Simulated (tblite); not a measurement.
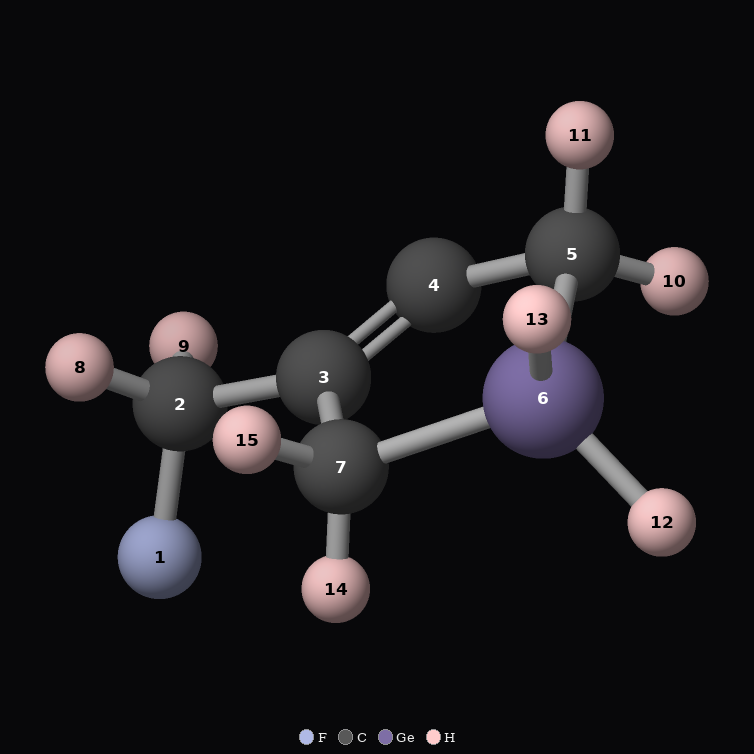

Atoms carry their numbers in the input. Charge 0, doublet. Computed geometry: GFN2-xTB optimisation. A GFN2-xTB frequency run at this geometry shows a minimum.

What is the geometry at C4?

C4 has 2 neighbours (C3 at 1.31, C5 at 1.45 Å); the arrangement is bent.

Describe the coordination of atom 3.

C3 has 3 neighbours (C2 at 1.50, C4 at 1.31, C7 at 1.53 Å); the arrangement is trigonal planar.

What is the geometry at C2?

C2 has 4 neighbours (F1 at 1.38, C3 at 1.50, H8 at 1.10, H9 at 1.09 Å); the arrangement is tetrahedral.

How are the neighbours of atom 7 arranged?

C7 has 4 neighbours (C3 at 1.53, Ge6 at 1.99, H14 at 1.09, H15 at 1.09 Å); the arrangement is tetrahedral.

Which bond is the longest?

C5–Ge6, 2.039 Å.

What is the dihedral angle C3–C4–C5–Ge6?

2° in size, that is syn (eclipsed).

Time and hardware: the GFN2-xTB harmonic vibrations run behind this (15 atoms in its input) took 0.41 s of wall time on one thread of Arm Neoverse V2, with a peak memory of 0.18 GiB. The host was shared with other jobs.
